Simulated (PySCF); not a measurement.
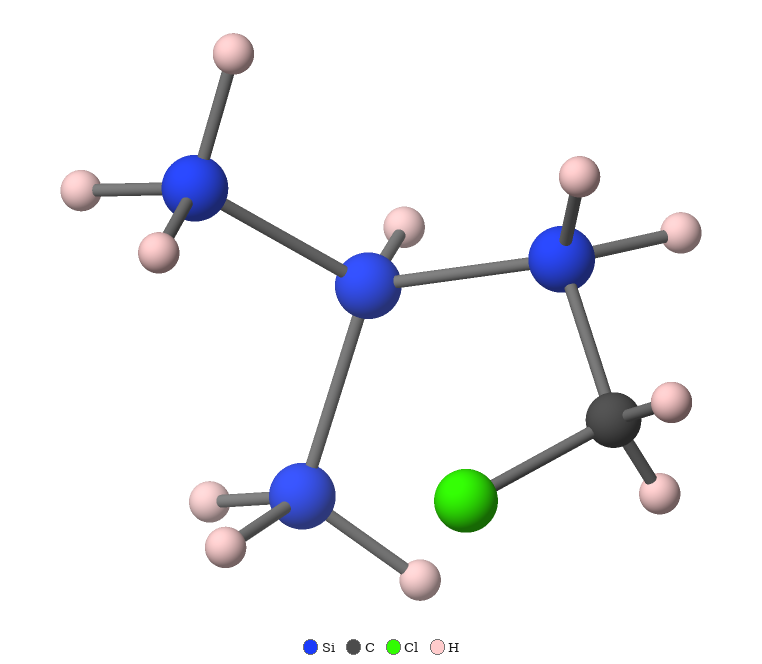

Geometry: a frame of a GFN2-xTB molecular-dynamics simulation, not a minimum. Level of theory: PBE0/pcSseg-1, gas phase (PySCF 2.14.0).

Predict the main results.

The species is CH₁₁ClSi₄ (`[SiH3][SiH]([SiH3])[SiH2]CCl`).
- dipole moment: 1.32 D
- HOMO energy (Kohn–Sham orbital): −7.96 eV
- LUMO energy (Kohn–Sham orbital): −1.17 eV
- HOMO–LUMO gap: 6.79 eV

Time and hardware: the PBE0/pcSseg-1 NMR shielding run behind this (17 atoms in its input) took 77 s on one thread (processor not recorded).
